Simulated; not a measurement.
Run report: InHCl2, molecular dynamics (part 1 of 5)

InHCl2, computed with RKS PBE/def2-mTZVP.

It belongs to a series of runs on one base structure; here: dynamics from the highest image of the converged band. Figures and captions count atoms from 1; the log counts them from 0 in places.

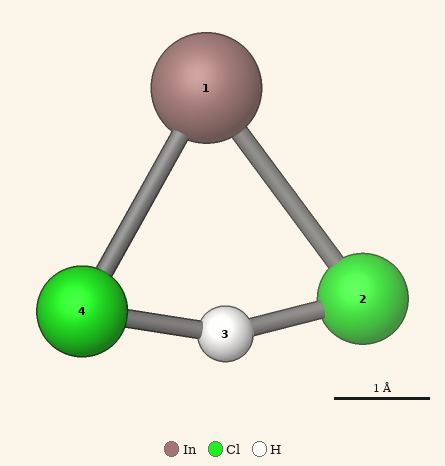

**Figure 1.** The starting structure (ball-and-stick view, seen at a tilt; atoms are numbered from 1 in the order of the input). Sticks mark near contacts.

Input:
```yaml
crystal:
  periodic: [false, false, false]
  atoms:
    - { symbol: In, position_ang: [1.483927, 0.401149, -0.935163] }
    - { symbol: Cl, position_ang: [-1.143409, -0.508375, -1.052022] }
    - { symbol: H, position_ang: [-0.6644, -0.180272, 0.412729] }
    - { symbol: Cl, position_ang: [0.323982, 0.287498, 1.574458] }
basis:
  gaussian: { orbitals: def2-mTZVP }
hamiltonian:
  xc: pbe
md:
  timestep: 0.5
  n_steps: 200
  ensemble: nve
  temperature: 300.0
  initial_velocities: maxwell_boltzmann
  seed: 11557
```

Command:
```bash
dft run input.yaml --threads 2 --pin off --max-ram 3072MiB --backend cpu --events-out ev --progress --plain --runs-dir out
```

The program's output:
```
Engine: dft, aarch64-unknown-linux-gnu
Functional definition: PBE
  parameter kappa = 0.804
  parameter beta = 0.06672455060314922
  exchange = pbe_x(kappa = kappa, mu = beta*pi^2/3)
  correlation = pbe_c(beta = beta)
866 factors; their error is unknown
mean field evaluation 1: about -30227.1727 eV, gradient 2.0e1 eV
mean field evaluation 2: about -30224.3793 eV, gradient 3.7e1 eV
mean field evaluation 4: about -30228.3147 eV, gradient 1.4e0 eV
mean field evaluation 8: about -30228.3194 eV, gradient 2.7e-2 eV
mean field evaluation 16: about -30228.3045 eV, gradient 2.8e-5 eV
mean field -30228.30450007 eV, -1110.8697008968 hartree, gradient 2.8e-5 eV, S^2 0.000000; 0 other end points of the search recorded, 0 dependent functions left out
the calculation of the forces begins
reference -30228.30454057 eV, -1110.8697023854 hartree; 28, 28 occupied and 55, 55 virtual orbitals, 866 factors
md step     0: t =     0.00 fs  T =   300.0 K  F+E_penalty+E_count = -30228.30450007 eV  E_kin = 0.077556 eV  conserved = -30228.22694407 eV  (25 SCF iters)
these checks for a lower state are left out or cut short: starts, cluster_reference, orbital_swaps, neighbouring_geometries, increment
866 factors; their error is unknown
mean field -30228.30407470 eV, -1110.8696852647 hartree, gradient 7.7e-5 eV, S^2 0.000000; 0 other end points of the search recorded, 0 dependent functions left out
the calculation of the forces begins
reference -30228.30411520 eV, -1110.8696867533 hartree; 28, 28 occupied and 55, 55 virtual orbitals, 866 factors
md step     1: t =     0.50 fs  T =   298.4 K  F+E_penalty+E_count = -30228.30407470 eV  E_kin = 0.077130 eV  conserved = -30228.22694462 eV  (25 SCF iters)
[... from here on the SCF iterations and repeated set-up lines of each step are left out, up to the last step ...]
md step     2: t =     1.00 fs  T =   294.3 K  F+E_penalty+E_count = -30228.30301772 eV  E_kin = 0.076072 eV  conserved = -30228.22694570 eV  (25 SCF iters)
md step     3: t =     1.50 fs  T =   287.7 K  F+E_penalty+E_count = -30228.30132156 eV  E_kin = 0.074375 eV  conserved = -30228.22694705 eV  (25 SCF iters)
md step     4: t =     2.00 fs  T =   278.6 K  F+E_penalty+E_count = -30228.29897995 eV  E_kin = 0.072032 eV  conserved = -30228.22694821 eV  (25 SCF iters)
md step     5: t =     2.50 fs  T =   267.1 K  F+E_penalty+E_count = -30228.29599427 eV  E_kin = 0.069046 eV  conserved = -30228.22694859 eV  (25 SCF iters)
md step     6: t =     3.00 fs  T =   253.1 K  F+E_penalty+E_count = -30228.29238166 eV  E_kin = 0.065434 eV  conserved = -30228.22694757 eV  (25 SCF iters)
md step     7: t =     3.50 fs  T =   236.9 K  F+E_penalty+E_count = -30228.28818409 eV  E_kin = 0.061240 eV  conserved = -30228.22694448 eV  (25 SCF iters)
md step     8: t =     4.00 fs  T =   218.7 K  F+E_penalty+E_count = -30228.28347735 eV  E_kin = 0.056539 eV  conserved = -30228.22693871 eV  (25 SCF iters)
md step     9: t =     4.50 fs  T =   199.0 K  F+E_penalty+E_count = -30228.27837868 eV  E_kin = 0.051449 eV  conserved = -30228.22692992 eV  (25 SCF iters)
md step    10: t =     5.00 fs  T =   178.4 K  F+E_penalty+E_count = -30228.27305073 eV  E_kin = 0.046133 eV  conserved = -30228.22691810 eV  (26 SCF iters)
md step    11: t =     5.50 fs  T =   157.8 K  F+E_penalty+E_count = -30228.26770015 eV  E_kin = 0.040796 eV  conserved = -30228.22690379 eV  (26 SCF iters)
md step    12: t =     6.00 fs  T =   138.0 K  F+E_penalty+E_count = -30228.26256862 eV  E_kin = 0.035681 eV  conserved = -30228.22688797 eV  (26 SCF iters)
md step    13: t =     6.50 fs  T =   120.1 K  F+E_penalty+E_count = -30228.25791650 eV  E_kin = 0.031044 eV  conserved = -30228.22687223 eV  (26 SCF iters)
md step    14: t =     7.00 fs  T =   105.0 K  F+E_penalty+E_count = -30228.25399897 eV  E_kin = 0.027141 eV  conserved = -30228.22685836 eV  (26 SCF iters)
md step    15: t =     7.50 fs  T =    93.6 K  F+E_penalty+E_count = -30228.25103846 eV  E_kin = 0.024190 eV  conserved = -30228.22684818 eV  (26 SCF iters)
md step    16: t =     8.00 fs  T =    86.5 K  F+E_penalty+E_count = -30228.24919738 eV  E_kin = 0.022354 eV  conserved = -30228.22684307 eV  (23 SCF iters)
md step    17: t =     8.50 fs  T =    84.0 K  F+E_penalty+E_count = -30228.24855659 eV  E_kin = 0.021713 eV  conserved = -30228.22684372 eV  (19 SCF iters)
md step    18: t =     9.00 fs  T =    86.1 K  F+E_penalty+E_count = -30228.24910459 eV  E_kin = 0.022254 eV  conserved = -30228.22685019 eV  (23 SCF iters)
md step    19: t =     9.50 fs  T =    92.4 K  F+E_penalty+E_count = -30228.25073905 eV  E_kin = 0.023878 eV  conserved = -30228.22686140 eV  (22 SCF iters)
md step    20: t =    10.00 fs  T =   102.1 K  F+E_penalty+E_count = -30228.25328177 eV  E_kin = 0.026406 eV  conserved = -30228.22687569 eV  (26 SCF iters)
md step    21: t =    10.50 fs  T =   114.5 K  F+E_penalty+E_count = -30228.25650326 eV  E_kin = 0.029612 eV  conserved = -30228.22689111 eV  (26 SCF iters)
md step    22: t =    11.00 fs  T =   128.6 K  F+E_penalty+E_count = -30228.26015203 eV  E_kin = 0.033246 eV  conserved = -30228.22690579 eV  (25 SCF iters)
md step    23: t =    11.50 fs  T =   143.4 K  F+E_penalty+E_count = -30228.26398340 eV  E_kin = 0.037065 eV  conserved = -30228.22691818 eV  (25 SCF iters)
md step    24: t =    12.00 fs  T =   158.0 K  F+E_penalty+E_count = -30228.26778334 eV  E_kin = 0.040856 eV  conserved = -30228.22692726 eV  (25 SCF iters)
md step    25: t =    12.50 fs  T =   171.9 K  F+E_penalty+E_count = -30228.27138477 eV  E_kin = 0.044452 eV  conserved = -30228.22693262 eV  (25 SCF iters)
md step    26: t =    13.00 fs  T =   184.7 K  F+E_penalty+E_count = -30228.27467515 eV  E_kin = 0.047741 eV  conserved = -30228.22693416 eV  (25 SCF iters)
md step    27: t =    13.50 fs  T =   196.0 K  F+E_penalty+E_count = -30228.27759726 eV  E_kin = 0.050665 eV  conserved = -30228.22693249 eV  (25 SCF iters)
md step    28: t =    14.00 fs  T =   205.8 K  F+E_penalty+E_count = -30228.28014329 eV  E_kin = 0.053215 eV  conserved = -30228.22692822 eV  (25 SCF iters)
md step    29: t =    14.50 fs  T =   214.4 K  F+E_penalty+E_count = -30228.28234602 eV  E_kin = 0.055424 eV  conserved = -30228.22692210 eV  (25 SCF iters)
md step    30: t =    15.00 fs  T =   221.9 K  F+E_penalty+E_count = -30228.28426791 eV  E_kin = 0.057353 eV  conserved = -30228.22691501 eV  (25 SCF iters)
md step    31: t =    15.50 fs  T =   228.5 K  F+E_penalty+E_count = -30228.28598953 eV  E_kin = 0.059082 eV  conserved = -30228.22690761 eV  (25 SCF iters)
md step    32: t =    16.00 fs  T =   234.8 K  F+E_penalty+E_count = -30228.28759891 eV  E_kin = 0.060698 eV  conserved = -30228.22690068 eV  (25 SCF iters)
md step    33: t =    16.50 fs  T =   240.9 K  F+E_penalty+E_count = -30228.28918113 eV  E_kin = 0.062286 eV  conserved = -30228.22689488 eV  (24 SCF iters)
md step    34: t =    17.00 fs  T =   247.2 K  F+E_penalty+E_count = -30228.29080895 eV  E_kin = 0.063918 eV  conserved = -30228.22689082 eV  (25 SCF iters)
md step    35: t =    17.50 fs  T =   253.9 K  F+E_penalty+E_count = -30228.29253398 eV  E_kin = 0.065645 eV  conserved = -30228.22688910 eV  (25 SCF iters)
md step    36: t =    18.00 fs  T =   261.1 K  F+E_penalty+E_count = -30228.29437821 eV  E_kin = 0.067488 eV  conserved = -30228.22689031 eV  (25 SCF iters)
md step    37: t =    18.50 fs  T =   268.6 K  F+E_penalty+E_count = -30228.29632583 eV  E_kin = 0.069431 eV  conserved = -30228.22689500 eV  (25 SCF iters)
md step    38: t =    19.00 fs  T =   276.2 K  F+E_penalty+E_count = -30228.29831567 eV  E_kin = 0.071412 eV  conserved = -30228.22690370 eV  (25 SCF iters)
md step    39: t =    19.50 fs  T =   283.6 K  F+E_penalty+E_count = -30228.30023451 eV  E_kin = 0.073318 eV  conserved = -30228.22691678 eV  (27 SCF iters)
md step    40: t =    20.00 fs  T =   290.0 K  F+E_penalty+E_count = -30228.30191282 eV  E_kin = 0.074979 eV  conserved = -30228.22693420 eV  (27 SCF iters)
md step    41: t =    20.50 fs  T =   294.6 K  F+E_penalty+E_count = -30228.30312539 eV  E_kin = 0.076170 eV  conserved = -30228.22695573 eV  (26 SCF iters)
md step    42: t =    21.00 fs  T =   296.4 K  F+E_penalty+E_count = -30228.30359888 eV  E_kin = 0.076619 eV  conserved = -30228.22698002 eV  (27 SCF iters)
md step    43: t =    21.50 fs  T =   294.1 K  F+E_penalty+E_count = -30228.30303189 eV  E_kin = 0.076027 eV  conserved = -30228.22700487 eV  (27 SCF iters)
md step    44: t =    22.00 fs  T =   286.6 K  F+E_penalty+E_count = -30228.30112972 eV  E_kin = 0.074103 eV  conserved = -30228.22702679 eV  (27 SCF iters)
md step    45: t =    22.50 fs  T =   273.2 K  F+E_penalty+E_count = -30228.29765696 eV  E_kin = 0.070616 eV  conserved = -30228.22704113 eV  (27 SCF iters)
md step    46: t =    23.00 fs  T =   253.2 K  F+E_penalty+E_count = -30228.29250588 eV  E_kin = 0.065463 eV  conserved = -30228.22704263 eV  (27 SCF iters)
md step    47: t =    23.50 fs  T =   227.2 K  F+E_penalty+E_count = -30228.28577175 eV  E_kin = 0.058745 eV  conserved = -30228.22702663 eV  (27 SCF iters)
md step    48: t =    24.00 fs  T =   196.6 K  F+E_penalty+E_count = -30228.27781699 eV  E_kin = 0.050826 eV  conserved = -30228.22699083 eV  (27 SCF iters)
md step    49: t =    24.50 fs  T =   163.9 K  F+E_penalty+E_count = -30228.26929740 eV  E_kin = 0.042360 eV  conserved = -30228.22693727 eV  (28 SCF iters)
md step    50: t =    25.00 fs  T =   132.5 K  F+E_penalty+E_count = -30228.26112269 eV  E_kin = 0.034249 eV  conserved = -30228.22687352 eV  (28 SCF iters)
md step    51: t =    25.50 fs  T =   106.5 K  F+E_penalty+E_count = -30228.25433515 eV  E_kin = 0.027523 eV  conserved = -30228.22681218 eV  (28 SCF iters)
md step    52: t =    26.00 fs  T =    89.5 K  F+E_penalty+E_count = -30228.24991668 eV  E_kin = 0.023149 eV  conserved = -30228.22676773 eV  (28 SCF iters)
md step    53: t =    26.50 fs  T =    84.4 K  F+E_penalty+E_count = -30228.24856937 eV  E_kin = 0.021817 eV  conserved = -30228.22675215 eV  (22 SCF iters)
md step    54: t =    27.00 fs  T =    91.9 K  F+E_penalty+E_count = -30228.25053689 eV  E_kin = 0.023766 eV  conserved = -30228.22677044 eV  (19 SCF iters)
md step    55: t =    27.50 fs  T =   111.1 K  F+E_penalty+E_count = -30228.25553115 eV  E_kin = 0.028713 eV  conserved = -30228.22681857 eV  (23 SCF iters)
md step    56: t =    28.00 fs  T =   138.9 K  F+E_penalty+E_count = -30228.26279313 eV  E_kin = 0.035908 eV  conserved = -30228.22688480 eV  (28 SCF iters)
md step    57: t =    28.50 fs  T =   171.4 K  F+E_penalty+E_count = -30228.27126725 eV  E_kin = 0.044313 eV  conserved = -30228.22695465 eV  (28 SCF iters)
md step    58: t =    29.00 fs  T =   204.3 K  F+E_penalty+E_count = -30228.27982563 eV  E_kin = 0.052811 eV  conserved = -30228.22701448 eV  (28 SCF iters)
md step    59: t =    29.50 fs  T =   233.7 K  F+E_penalty+E_count = -30228.28747544 eV  E_kin = 0.060420 eV  conserved = -30228.22705564 eV  (28 SCF iters)
md step    60: t =    30.00 fs  T =   256.9 K  F+E_penalty+E_count = -30228.29349655 eV  E_kin = 0.066421 eV  conserved = -30228.22707515 eV  (28 SCF iters)
md step    61: t =    30.50 fs  T =   272.4 K  F+E_penalty+E_count = -30228.29749429 eV  E_kin = 0.070419 eV  conserved = -30228.22707481 eV  (26 SCF iters)
md step    62: t =    31.00 fs  T =   279.7 K  F+E_penalty+E_count = -30228.29937975 eV  E_kin = 0.072321 eV  conserved = -30228.22705924 eV  (27 SCF iters)
md step    63: t =    31.50 fs  T =   279.6 K  F+E_penalty+E_count = -30228.29930543 eV  E_kin = 0.072271 eV  conserved = -30228.22703406 eV  (27 SCF iters)
md step    64: t =    32.00 fs  T =   273.0 K  F+E_penalty+E_count = -30228.29758404 eV  E_kin = 0.070580 eV  conserved = -30228.22700436 eV  (27 SCF iters)
md step    65: t =    32.50 fs  T =   261.6 K  F+E_penalty+E_count = -30228.29461167 eV  E_kin = 0.067638 eV  conserved = -30228.22697416 eV  (27 SCF iters)
md step    66: t =    33.00 fs  T =   247.0 K  F+E_penalty+E_count = -30228.29080594 eV  E_kin = 0.063860 eV  conserved = -30228.22694620 eV  (27 SCF iters)
md step    67: t =    33.50 fs  T =   230.7 K  F+E_penalty+E_count = -30228.28656251 eV  E_kin = 0.059641 eV  conserved = -30228.22692201 eV  (27 SCF iters)
md step    68: t =    34.00 fs  T =   214.0 K  F+E_penalty+E_count = -30228.28222874 eV  E_kin = 0.055326 eV  conserved = -30228.22690240 eV  (27 SCF iters)
md step    69: t =    34.50 fs  T =   198.1 K  F+E_penalty+E_count = -30228.27809011 eV  E_kin = 0.051203 eV  conserved = -30228.22688740 eV  (27 SCF iters)
md step    70: t =    35.00 fs  T =   183.7 K  F+E_penalty+E_count = -30228.27436674 eV  E_kin = 0.047490 eV  conserved = -30228.22687682 eV  (27 SCF iters)
md step    71: t =    35.50 fs  T =   171.5 K  F+E_penalty+E_count = -30228.27121516 eV  E_kin = 0.044345 eV  conserved = -30228.22687017 eV  (28 SCF iters)
md step    72: t =    36.00 fs  T =   161.9 K  F+E_penalty+E_count = -30228.26873398 eV  E_kin = 0.041867 eV  conserved = -30228.22686695 eV  (28 SCF iters)
md step    73: t =    36.50 fs  T =   155.1 K  F+E_penalty+E_count = -30228.26697081 eV  E_kin = 0.040104 eV  conserved = -30228.22686658 eV  (28 SCF iters)
md step    74: t =    37.00 fs  T =   151.1 K  F+E_penalty+E_count = -30228.26593013 eV  E_kin = 0.039062 eV  conserved = -30228.22686851 eV  (28 SCF iters)
md step    75: t =    37.50 fs  T =   149.7 K  F+E_penalty+E_count = -30228.26558102 eV  E_kin = 0.038709 eV  conserved = -30228.22687223 eV  (28 SCF iters)
md step    76: t =    38.00 fs  T =   150.8 K  F+E_penalty+E_count = -30228.26586468 eV  E_kin = 0.038987 eV  conserved = -30228.22687730 eV  (28 SCF iters)
md step    77: t =    38.50 fs  T =   154.0 K  F+E_penalty+E_count = -30228.26670136 eV  E_kin = 0.039818 eV  conserved = -30228.22688329 eV  (28 SCF iters)
md step    78: t =    39.00 fs  T =   159.0 K  F+E_penalty+E_count = -30228.26799689 eV  E_kin = 0.041107 eV  conserved = -30228.22688976 eV  (28 SCF iters)
md step    79: t =    39.50 fs  T =   165.4 K  F+E_penalty+E_count = -30228.26964890 eV  E_kin = 0.042752 eV  conserved = -30228.22689644 eV  (28 SCF iters)
md step    80: t =    40.00 fs  T =   172.7 K  F+E_penalty+E_count = -30228.27155183 eV  E_kin = 0.044649 eV  conserved = -30228.22690294 eV  (26 SCF iters)
md step    81: t =    40.50 fs  T =   180.6 K  F+E_penalty+E_count = -30228.27360208 eV  E_kin = 0.046693 eV  conserved = -30228.22690908 eV  (28 SCF iters)
md step    82: t =    41.00 fs  T =   188.7 K  F+E_penalty+E_count = -30228.27570171 eV  E_kin = 0.048787 eV  conserved = -30228.22691464 eV  (29 SCF iters)
md step    83: t =    41.50 fs  T =   196.7 K  F+E_penalty+E_count = -30228.27776187 eV  E_kin = 0.050842 eV  conserved = -30228.22691949 eV  (28 SCF iters)
md step    84: t =    42.00 fs  T =   204.2 K  F+E_penalty+E_count = -30228.27970505 eV  E_kin = 0.052781 eV  conserved = -30228.22692356 eV  (28 SCF iters)
md step    85: t =    42.50 fs  T =   211.0 K  F+E_penalty+E_count = -30228.28146655 eV  E_kin = 0.054540 eV  conserved = -30228.22692682 eV  (28 SCF iters)
md step    86: t =    43.00 fs  T =   216.9 K  F+E_penalty+E_count = -30228.28299493 eV  E_kin = 0.056066 eV  conserved = -30228.22692934 eV  (28 SCF iters)
md step    87: t =    43.50 fs  T =   221.7 K  F+E_penalty+E_count = -30228.28425142 eV  E_kin = 0.057320 eV  conserved = -30228.22693125 eV  (28 SCF iters)
md step    88: t =    44.00 fs  T =   225.4 K  F+E_penalty+E_count = -30228.28520835 eV  E_kin = 0.058276 eV  conserved = -30228.22693273 eV  (28 SCF iters)
md step    89: t =    44.50 fs  T =   227.9 K  F+E_penalty+E_count = -30228.28584664 eV  E_kin = 0.058913 eV  conserved = -30228.22693399 eV  (28 SCF iters)
md step    90: t =    45.00 fs  T =   229.1 K  F+E_penalty+E_count = -30228.28615255 eV  E_kin = 0.059217 eV  conserved = -30228.22693526 eV  (27 SCF iters)
md step    91: t =    45.50 fs  T =   228.9 K  F+E_penalty+E_count = -30228.28611425 eV  E_kin = 0.059177 eV  conserved = -30228.22693689 eV  (27 SCF iters)
md step    92: t =    46.00 fs  T =   227.4 K  F+E_penalty+E_count = -30228.28571799 eV  E_kin = 0.058779 eV  conserved = -30228.22693910 eV  (27 SCF iters)
md step    93: t =    46.50 fs  T =   224.4 K  F+E_penalty+E_count = -30228.28494557 eV  E_kin = 0.058004 eV  conserved = -30228.22694186 eV  (27 SCF iters)
md step    94: t =    47.00 fs  T =   219.8 K  F+E_penalty+E_count = -30228.28377376 eV  E_kin = 0.056829 eV  conserved = -30228.22694511 eV  (27 SCF iters)
md step    95: t =    47.50 fs  T =   213.6 K  F+E_penalty+E_count = -30228.28217663 eV  E_kin = 0.055228 eV  conserved = -30228.22694843 eV  (27 SCF iters)
md step    96: t =    48.00 fs  T =   205.7 K  F+E_penalty+E_count = -30228.28013222 eV  E_kin = 0.053181 eV  conserved = -30228.22695105 eV  (27 SCF iters)
md step    97: t =    48.50 fs  T =   196.0 K  F+E_penalty+E_count = -30228.27763440 eV  E_kin = 0.050683 eV  conserved = -30228.22695185 eV  (27 SCF iters)
md step    98: t =    49.00 fs  T =   184.7 K  F+E_penalty+E_count = -30228.27470968 eV  E_kin = 0.047760 eV  conserved = -30228.22694949 eV  (27 SCF iters)
md step    99: t =    49.50 fs  T =   172.1 K  F+E_penalty+E_count = -30228.27143723 eV  E_kin = 0.044495 eV  conserved = -30228.22694247 eV  (25 SCF iters)
md step   100: t =    50.00 fs  T =   158.7 K  F+E_penalty+E_count = -30228.26796888 eV  E_kin = 0.041039 eV  conserved = -30228.22692978 eV  (28 SCF iters)
md step   101: t =    50.50 fs  T =   145.6 K  F+E_penalty+E_count = -30228.26454240 eV  E_kin = 0.037631 eV  conserved = -30228.22691127 eV  (28 SCF iters)
md step   102: t =    51.00 fs  T =   133.8 K  F+E_penalty+E_count = -30228.26148136 eV  E_kin = 0.034593 eV  conserved = -30228.22688808 eV  (28 SCF iters)
md step   103: t =    51.50 fs  T =   125.0 K  F+E_penalty+E_count = -30228.25917459 eV  E_kin = 0.032312 eV  conserved = -30228.22686296 eV  (28 SCF iters)
md step   104: t =    52.00 fs  T =   120.7 K  F+E_penalty+E_count = -30228.25803199 eV  E_kin = 0.031192 eV  conserved = -30228.22684004 eV  (28 SCF iters)
md step   105: t =    52.50 fs  T =   122.2 K  F+E_penalty+E_count = -30228.25842053 eV  E_kin = 0.031596 eV  conserved = -30228.22682410 eV  (28 SCF iters)
md step   106: t =    53.00 fs  T =   130.6 K  F+E_penalty+E_count = -30228.26059145 eV  E_kin = 0.033772 eV  conserved = -30228.22681936 eV  (28 SCF iters)
md step   107: t =    53.50 fs  T =   146.2 K  F+E_penalty+E_count = -30228.26461641 eV  E_kin = 0.037788 eV  conserved = -30228.22682833 eV  (28 SCF iters)
md step   108: t =    54.00 fs  T =   168.3 K  F+E_penalty+E_count = -30228.27035073 eV  E_kin = 0.043500 eV  conserved = -30228.22685102 eV  (28 SCF iters)
md step   109: t =    54.50 fs  T =   195.5 K  F+E_penalty+E_count = -30228.27743548 eV  E_kin = 0.050551 eV  conserved = -30228.22688459 eV  (28 SCF iters)
md step   110: t =    55.00 fs  T =   226.0 K  F+E_penalty+E_count = -30228.28534069 eV  E_kin = 0.058416 eV  conserved = -30228.22692432 eV  (28 SCF iters)
md step   111: t =    55.50 fs  T =   257.1 K  F+E_penalty+E_count = -30228.29343831 eV  E_kin = 0.066474 eV  conserved = -30228.22696466 eV  (28 SCF iters)
md step   112: t =    56.00 fs  T =   286.6 K  F+E_penalty+E_count = -30228.30108750 eV  E_kin = 0.074087 eV  conserved = -30228.22700055 eV  (27 SCF iters)
md step   113: t =    56.50 fs  T =   312.1 K  F+E_penalty+E_count = -30228.30771332 eV  E_kin = 0.080685 eV  conserved = -30228.22702830 eV  (27 SCF iters)
md step   114: t =    57.00 fs  T =   332.0 K  F+E_penalty+E_count = -30228.31286487 eV  E_kin = 0.085819 eV  conserved = -30228.22704599 eV  (27 SCF iters)
md step   115: t =    57.50 fs  T =   345.0 K  F+E_penalty+E_count = -30228.31624706 eV  E_kin = 0.089194 eV  conserved = -30228.22705329 eV  (27 SCF iters)
```

The PBE/def2-mTZVP dynamics run behind this (4 atoms in its input) took 3.9 min on 2 threads of Arm Neoverse V1, with a peak memory of 0.14 GiB. The host was shared, and the program was a development build.
